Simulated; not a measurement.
## Electronic structure of CH₄···CH₃NO (SMILES C.NC=O) in real space

Input file:

```
crystal:
  periodic: [false, false, false]
  atoms:
    - {symbol: C, position_ang: [0.052247, 0.094825, -2.050781]}
    - {symbol: H, position_ang: [-1.017608, -0.099566, -1.959051]}
    - {symbol: H, position_ang: [0.368829, 0.797581, -1.279544]}
    - {symbol: H, position_ang: [0.249054, 0.519348, -3.034764]}
    - {symbol: H, position_ang: [0.608308, -0.839025, -1.953207]}
    - {symbol: N, position_ang: [-0.296583, -0.660119, 1.435377]}
    - {symbol: C, position_ang: [0.200365, 0.474320, 1.971601]}
    - {symbol: O, position_ang: [0.626643, 1.410794, 1.340096]}
    - {symbol: H, position_ang: [-0.330791, -0.759698, 0.434063]}
    - {symbol: H, position_ang: [-0.640274, -1.401233, 2.017678]}
    - {symbol: H, position_ang: [0.179807, 0.462674, 3.078432]}
basis:
  gaussian: {orbitals: "def2-TZVPPD.json"}
hamiltonian: {xc: pbe0, dispersion: d4}
output: {orbitals: {seedname: orbitals}}
```

Command:

```sh
dft run in.yaml --threads 4 --pin off --events-out ev --progress --plain --max-ram 9574MiB
```

Geometry: PBE0-D4/def2-TZVP.

Method: RKS PBE0-D4/def2-TZVPPD.

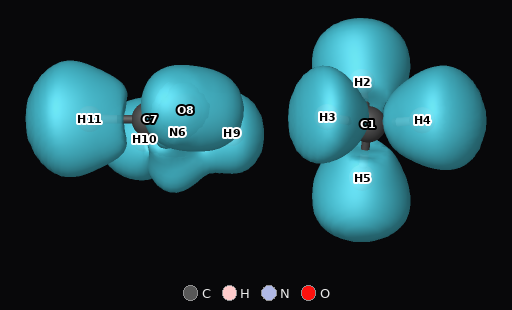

Figure 1. Isosurface of the ELF at 0.75 (cyan), seen from one side. Core shells and regions of very low density are left out.

Describe the localisation domains.

Answer. The surface consists of five regions around hydrogen nuclei, one region on O in which the atom's valence shell and bonds are merged and one joined region spread over several atoms (H, N), in which their bonds and any lone pairs are merged.


C1···H9 (2.66 Å): the ELF dips to about 0 between them; a non-bonded, intermolecular contact. C–O (1.21 Å): the ELF peaks at about 0.85 between the atoms: a multiple bond.

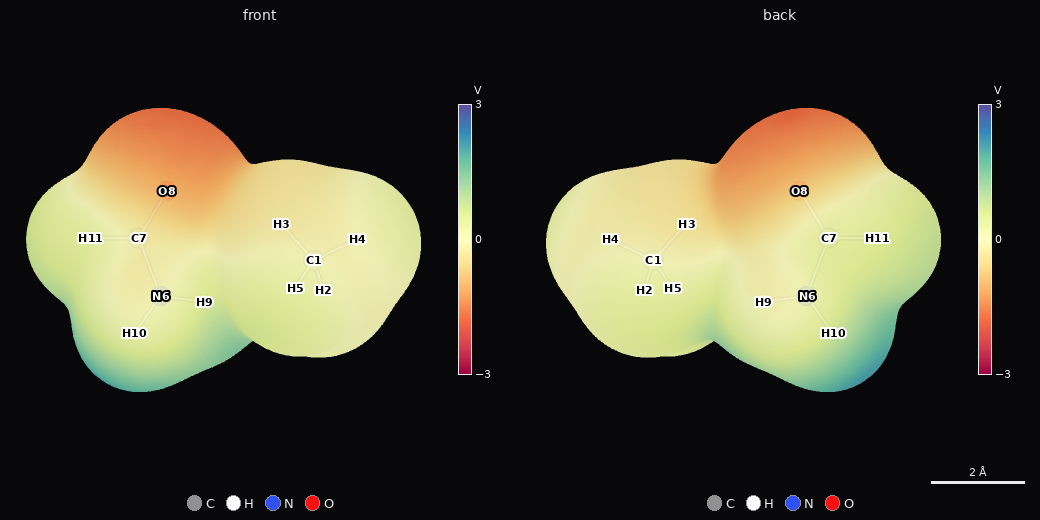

Figure 2. The electrostatic potential painted on the density surface at 0.001 e/bohr³, seen from the front and from behind; the colour scale runs from red (negative) to blue (positive).

Describe the electrostatic potential map.

Answer. The most negative region (about −1.8 V, or −42 kcal/mol for a unit charge) lies over O8, the most positive (about +2.1 V, or +48 kcal/mol for a unit charge) over H10. O8 is a likely acceptor of a hydrogen bond.

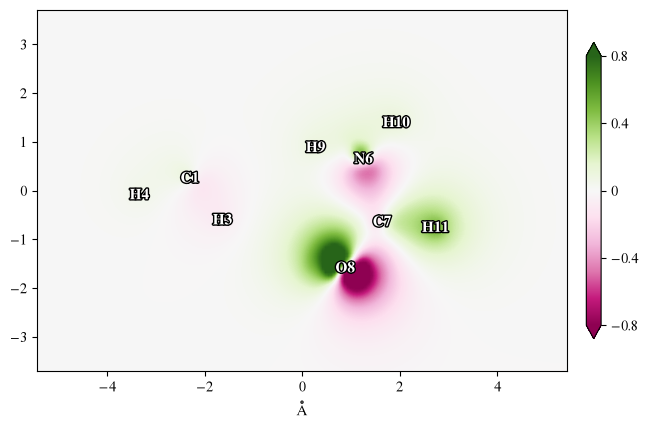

Figure 3. The HOMO on the plane of atoms C7, N6 and H10 (values in Å⁻³ᐟ²; the overall sign is arbitrary).

Describe this orbital and give its energy.

Answer. Its weight (Hirshfeld) is mainly on O8 (about 70 %), C7 (about 15 %), H11 (about 10 %) and N6 (about 5 %); largely a lone pair of O8. Its energy is −7.64 eV.

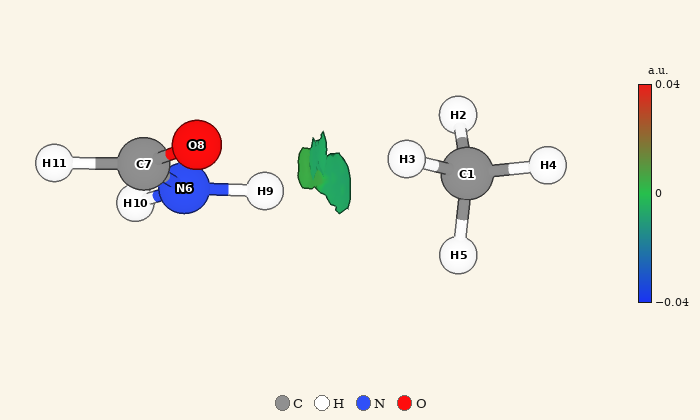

Figure 4. Non-covalent interaction (NCI) plot: the surface where the reduced density gradient is 0.5, for densities under 0.05 a.u., coloured by sign(λ₂)ρ; seen from one side.

Which non-covalent interactions does the plot reveal?

Answer. Between H9 on one side and C1 and H3 on the other: a weak contact (green); between H3 on one side and O8 on the other: a weak contact (green).

Time and hardware: the PBE0-D4/def2-TZVPPD run behind this (11 atoms in its input) took 0.95 s of wall time on 4 threads of AMD EPYC 9R45. The host was shared with other jobs. The program was a development build.
